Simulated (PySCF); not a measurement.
# Eu(OCH3)2: how settings move a single point

Which settings matter for Eu(OCH3)2? Each run alters one on purpose. It is a constructed species; whether it can be made isn't addressed.

The runs use PySCF 2.14.0; PBE0, Eu lcecp-0-SVP with ECP53, O def2-SVP, C def2-SVP, H def2-SVP; scalar-relativistic core potentials, no spin–orbit coupling.

3 further runs of the same task are left out: 1 for a known fault of the program, 2 that didn't finish.

## Step 1: Where the work starts

11 atoms, charge 0, spin multiplicity 1.

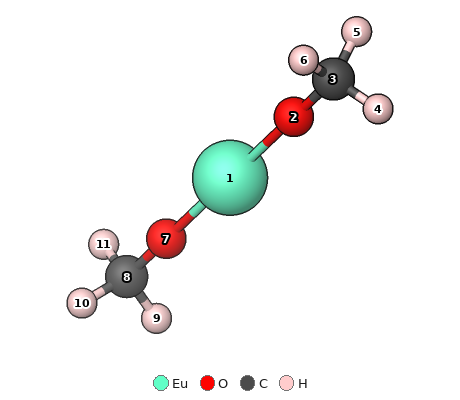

The structure; europium green, oxygen red, carbon dark grey, hydrogen pink; atoms are numbered from 1 in the order of the file.

Geometry (Å):

```xyz
11

Eu    0.0000    0.0000    0.0000
O     0.0000    0.0000    2.2061
C     0.0000    0.0000    3.5775
H    -0.9953    0.2418    4.0142
H     0.2883   -0.9829    4.0142
H     0.7071    0.7411    4.0142
O     0.0000    0.0000   -2.2061
C     0.0000    0.0000   -3.5775
H    -0.9953   -0.2418   -4.0142
H     0.2883    0.9829   -4.0142
H     0.7071   -0.7411   -4.0142
```

Formal oxidation states: Eu +2. Each metal's 7 4f electrons lie in its core potential, so multiplicities, spins and levels count the valence alone. An earlier session relaxed this geometry at PBE0, Eu lcecp-0-SVP with ECP53, O def2-SVP, C def2-SVP, H def2-SVP (singlet, point group D3).

The sound run used a (50, 194) grid (finer on f atoms), a threshold of 1e-8 and at most 55 cycles, and ended at -259.266188 Eh.

## Step 2: Try 1

Input file run.py (the lines that set the calculation):

```python
mol = gto.M(atom='''
Eu     0.00000     0.00000     0.00000
O      0.00000     0.00000     2.20611
C      0.00000     0.00000     3.57748
H     -0.99533     0.24180     4.01417
H      0.28826    -0.98288     4.01417
H      0.70707     0.74108     4.01417
O      0.00000     0.00000    -2.20611
C      0.00000     0.00000    -3.57748
H     -0.99533    -0.24178    -4.01417
H      0.28827     0.98288    -4.01417
H      0.70706    -0.74109    -4.01417''',
    basis={'Eu': 'lcecp-0-SVP', 'O': 'def2-SVP', 'C': 'def2-SVP', 'H': 'def2-SVP'},
    ecp={'Eu': 'lcecp-0-SVP'},
    charge=0, spin=0)
mf = dft.RKS(mol, xc='PBE0')
mf.grids.atom_grid = (30, 86)  # f atoms: unpruned
mf = mf.density_fit()  # fitting sets: Eu AutoAux, O def2-universal-JKFIT, C def2-universal-JKFIT, H def2-universal-JKFIT
mf.conv_tol = 1e-08; mf.max_cycle = 55
mf.kernel(dm0)  # dm0: free metal ions and neutral atoms
```

Launch:

```bash
OMP_NUM_THREADS=2 python run.py
```

Log:

```text
init E= -266.554361451989
cycle= 1 E= -258.658124260704  delta_E=  7.9  |g|= 1.54  |ddm|=  3.6
cycle= 2 E= -258.485828033537  delta_E= 0.172  |g|= 1.83  |ddm|= 2.86
cycle= 3 E= -259.252382133022  delta_E= -0.767  |g|= 0.202  |ddm|= 1.57
cycle= 4 E= -259.259352179915  delta_E= -0.00697  |g|= 0.138  |ddm|= 0.357
cycle= 5 E= -259.262925396755  delta_E= -0.00357  |g|= 0.0198  |ddm|= 0.107
cycle= 6 E= -259.263016994205  delta_E= -9.16e-05  |g|= 0.00215  |ddm|= 0.0209
cycle= 7 E= -259.2630182921  delta_E= -1.3e-06  |g|= 0.000186  |ddm|= 0.00268
cycle= 8 E= -259.26301830274  delta_E= -1.06e-08  |g|= 4.87e-05  |ddm|= 0.000279
cycle= 9 E= -259.263018303287  delta_E= -5.47e-10  |g|= 2.86e-06  |ddm|= 4.75e-05
Extra cycle  E= -259.263018303291  delta_E= -3.92e-12  |g|= 2.04e-06  |ddm|= 7.11e-06
converged SCF energy = -259.263018303291
```

Wall time 3.3 s (2 threads of Arm Neoverse V2, shared host).

Changed: the integration grid, to (30, 86). It converges in 9 cycles, +0.086 eV from the sound run, with a largest force component of 0.29 eV/Å. The setting is unsound, so these numbers aren't the compound's.

## Step 3: Try 2

Input file run.py (the lines that set the calculation):

```python
mol = gto.M(atom='''
Eu     0.00000     0.00000     0.00000
O      0.00000     0.00000     2.07374
C      0.00000     0.00000     3.36283
H     -0.93561     0.22729     3.77332
H      0.27096    -0.92391     3.77332
H      0.66464     0.69662     3.77332
O      0.00000     0.00000    -2.07374
C      0.00000     0.00000    -3.36283
H     -0.93561    -0.22728    -3.77332
H      0.27098     0.92390    -3.77332
H      0.66463    -0.69663    -3.77332''',
    basis={'Eu': 'lcecp-0-SVP', 'O': 'def2-SVP', 'C': 'def2-SVP', 'H': 'def2-SVP'},
    ecp={'Eu': 'lcecp-0-SVP'},
    charge=0, spin=0)
mf = dft.RKS(mol, xc='PBE0')
mf.grids.atom_grid = (50, 194)  # f atoms: unpruned, at least (60, 302)
mf = mf.density_fit()  # fitting sets: Eu AutoAux, O def2-universal-JKFIT, C def2-universal-JKFIT, H def2-universal-JKFIT
mf.conv_tol = 1e-08; mf.max_cycle = 55
mf.kernel(dm0)  # dm0: free metal ions and neutral atoms
```

Launch:

```bash
OMP_NUM_THREADS=2 python run.py
```

Log:

```text
init E= -267.176765091597
cycle= 1 E= -258.774489398793  delta_E=  8.4  |g|= 1.36  |ddm|= 3.74
cycle= 2 E= -258.692577642179  delta_E= 0.0819  |g|= 1.54  |ddm|= 2.53
cycle= 3 E= -259.21180328815  delta_E= -0.519  |g|= 0.197  |ddm|= 1.38
cycle= 4 E= -259.2184645043  delta_E= -0.00666  |g|= 0.0996  |ddm|= 0.299
cycle= 5 E= -259.220257974236  delta_E= -0.00179  |g|= 0.0128  |ddm|= 0.0775
cycle= 6 E= -259.220297210599  delta_E= -3.92e-05  |g|= 0.00117  |ddm|= 0.0158
cycle= 7 E= -259.220297594824  delta_E= -3.84e-07  |g|= 0.000156  |ddm|= 0.00163
cycle= 8 E= -259.220297601788  delta_E= -6.96e-09  |g|= 2.76e-05  |ddm|= 0.000219
Extra cycle  E= -259.220297601773  delta_E= 1.55e-11  |g|= 3.13e-05  |ddm|= 4.69e-05
converged SCF energy = -259.220297601773
```

Wall time 4.5 s (2 threads of Arm Neoverse V2, shared host).

Changed: the scale of all coordinates (0.94). It converges in 8 cycles, +1.249 eV from the sound run, with a largest force component of 2.34 eV/Å. The setting is unsound, so these numbers aren't the compound's.

## Step 4: Try 3

Input file run.py (the lines that set the calculation):

```python
mol = gto.M(atom='''
Eu     0.00000     0.00000     0.00000
O      0.00000     0.00000     2.20611
C      0.00000     0.00000     3.57748
H     -0.99533     0.24180     4.01417
H      0.28826    -0.98288     4.01417
H      0.70707     0.74108     4.01417
O      0.00000     0.00000    -2.20611
C      0.00000     0.00000    -3.57748
H     -0.99533    -0.24178    -4.01417
H      0.28827     0.98288    -4.01417
H      0.70706    -0.74109    -4.01417''',
    basis={'Eu': 'lcecp-0-SVP', 'O': 'def2-SVP', 'C': 'def2-SVP', 'H': 'def2-SVP'},
    ecp={'Eu': 'lcecp-0-SVP'},
    charge=0, spin=0)
mf = dft.RKS(mol, xc='PBE0')
mf.grids.atom_grid = (50, 194)  # f atoms: unpruned, at least (60, 302)
mf = mf.density_fit()  # fitting sets: Eu AutoAux, O def2-universal-JKFIT, C def2-universal-JKFIT, H def2-universal-JKFIT
mf.conv_tol = 1e-08; mf.max_cycle = 55
mf.kernel(dm0)  # dm0: smeared density
```

Launch:

```bash
OMP_NUM_THREADS=2 python run.py
```

Log:

```text
init E= -259.217682767979
cycle= 1 E= -259.26407486921  delta_E= -0.0464  |g|= 0.0923  |ddm|= 0.177
cycle= 2 E= -259.259614021955  delta_E= 0.00446  |g|= 0.18  |ddm|= 0.239
cycle= 3 E= -259.266170026962  delta_E= -0.00656  |g|= 0.00799  |ddm|= 0.138
cycle= 4 E= -259.266185464734  delta_E= -1.54e-05  |g|= 0.00346  |ddm|= 0.00942
cycle= 5 E= -259.266187808002  delta_E= -2.34e-06  |g|= 0.000425  |ddm|= 0.00237
cycle= 6 E= -259.266187847936  delta_E= -3.99e-08  |g|= 5.67e-05  |ddm|= 0.000462
cycle= 7 E= -259.266187848617  delta_E= -6.81e-10  |g|= 3.6e-06  |ddm|= 5.5e-05
Extra cycle  E= -259.26618784862  delta_E= -2.27e-12  |g|= 3.53e-06  |ddm|= 8.07e-06
converged SCF energy = -259.26618784862
```

Run time: 4.3 s. Hardware: 2 threads of Arm Neoverse V2, shared host.

Changed: the starting guess (smeared density). It converges in 7 cycles, at the sound run's energy within 0.001 eV, with a largest force component of 0.00 eV/Å. The result survives the change.

## Step 5: Try 4

Edit run.py (the lines that set the calculation) of step 4 so:

```diff
@@ -18,3 +18,3 @@
 mf = mf.density_fit()  # fitting sets: Eu AutoAux, O def2-universal-JKFIT, C def2-universal-JKFIT, H def2-universal-JKFIT
-mf.conv_tol = 1e-08; mf.max_cycle = 55
-mf.kernel(dm0)  # dm0: smeared density
+mf.conv_tol = 1e-06; mf.max_cycle = 55
+mf.kernel(dm0)  # dm0: free metal ions and neutral atoms
```

Launch:

```bash
OMP_NUM_THREADS=2 python run.py
```

Log:

```text
init E= -266.557060541791
cycle= 1 E= -258.664208225789  delta_E= 7.89  |g|= 1.54  |ddm|=  3.6
cycle= 2 E= -258.493291983645  delta_E= 0.171  |g|= 1.83  |ddm|= 2.86
cycle= 3 E= -259.255670745401  delta_E= -0.762  |g|= 0.201  |ddm|= 1.57
cycle= 4 E= -259.262547616198  delta_E= -0.00688  |g|= 0.138  |ddm|= 0.355
cycle= 5 E= -259.266095455599  delta_E= -0.00355  |g|= 0.0197  |ddm|= 0.106
cycle= 6 E= -259.266186551651  delta_E= -9.11e-05  |g|= 0.00214  |ddm|= 0.0208
cycle= 7 E= -259.266187837637  delta_E= -1.29e-06  |g|= 0.000183  |ddm|= 0.00267
cycle= 8 E= -259.266187848077  delta_E= -1.04e-08  |g|= 4.82e-05  |ddm|= 0.000278
Extra cycle  E= -259.266187847632  delta_E= 4.45e-10  |g|= 7e-05  |ddm|= 9.03e-05
converged SCF energy = -259.266187847632
```

It took 4.4 s on 2 threads of Arm Neoverse V2, shared host.

Changed: the SCF threshold (1e-06). It converges in 8 cycles, at the sound run's energy within 0.001 eV, with a largest force component of 0.00 eV/Å. The result survives the change.

## Step 6: Try 5

Edit run.py (the lines that set the calculation) of step 5 so:

```diff
@@ -4,3 +4,3 @@
 C      0.00000     0.00000     3.57748
-H     -0.99533     0.24180     4.01417
+H     -0.12013     0.02918     0.48448
 H      0.28826    -0.98288     4.01417
@@ -18,3 +18,3 @@
 mf = mf.density_fit()  # fitting sets: Eu AutoAux, O def2-universal-JKFIT, C def2-universal-JKFIT, H def2-universal-JKFIT
-mf.conv_tol = 1e-06; mf.max_cycle = 55
+mf.conv_tol = 1e-08; mf.max_cycle = 64
 mf.kernel(dm0)  # dm0: free metal ions and neutral atoms
```

Launch:

```bash
OMP_NUM_THREADS=2 python run.py
```

Log:

```text
init E= -261.407434317795
cycle= 1 E= -253.456151339864  delta_E= 7.95  |g|= 2.05  |ddm|= 6.34
cycle= 2 E= -252.336005900971  delta_E= 1.12  |g|= 2.92  |ddm|= 5.15
cycle= 3 E= -254.523585062076  delta_E= -2.19  |g|= 0.544  |ddm|= 2.74
cycle= 4 E= -254.432815546082  delta_E= 0.0908  |g|= 0.764  |ddm|= 3.16
cycle= 5 E= -254.605551949817  delta_E= -0.173  |g|= 0.448  |ddm|= 0.75
cycle= 6 E= -254.705564606792  delta_E= -0.1  |g|= 0.127  |ddm|= 1.08
cycle= 7 E= -254.705313472663  delta_E= 0.000251  |g|= 0.103  |ddm|= 0.13
cycle= 8 E= -254.708636920936  delta_E= -0.00332  |g|= 0.053  |ddm|= 0.121
cycle= 9 E= -254.709487381094  delta_E= -0.00085  |g|= 0.0284  |ddm|= 0.0588
cycle= 10 E= -254.709825392358  delta_E= -0.000338  |g|= 0.00978  |ddm|= 0.0483
cycle= 11 E= -254.709856946499  delta_E= -3.16e-05  |g|= 0.00474  |ddm|= 0.0149
cycle= 12 E= -254.709864941049  delta_E= -7.99e-06  |g|= 0.00204  |ddm|= 0.00588
cycle= 13 E= -254.709866738196  delta_E= -1.8e-06  |g|= 0.000451  |ddm|= 0.00556
cycle= 14 E= -254.709866826214  delta_E= -8.8e-08  |g|= 5.34e-05  |ddm|= 0.000904
cycle= 15 E= -254.709866828981  delta_E= -2.77e-09  |g|= 1.39e-05  |ddm|= 0.000289
Extra cycle  E= -254.709866827851  delta_E= 1.13e-09  |g|= 5.59e-05  |ddm|= 0.000138
converged SCF energy = -254.709866827851
```

Wall time 5.6 s (2 threads of Arm Neoverse V2, shared host).

Changed: one atom's place (atom 4 put 0.5 Å from the metal); the cycle limit is 64. It converges in 15 cycles, +123.984 eV from the sound run, with a largest force component of 560.13 eV/Å. The setting is unsound, so these numbers aren't the compound's.

## Step 7: Results

| run | changed | ending | energy change (eV) | cycles | time | usable |
| --- | --- | --- | --- | --- | --- | --- |
| 1 | the integration grid | converged | +0.086 | 9 | 3.3 s | no |
| 2 | the scale of all coordinates | converged | +1.249 | 8 | 4.5 s | no |
| 3 | the starting guess | converged | 0.000 | 7 | 4.3 s | yes |
| 4 | the SCF threshold | converged | 0.000 | 8 | 4.4 s | yes |
| 5 | one atom's place | converged | +123.984 | 15 | 5.6 s | no |

2 of 5 altered runs give a usable result. 3 ended normally with numbers unfit to quote.
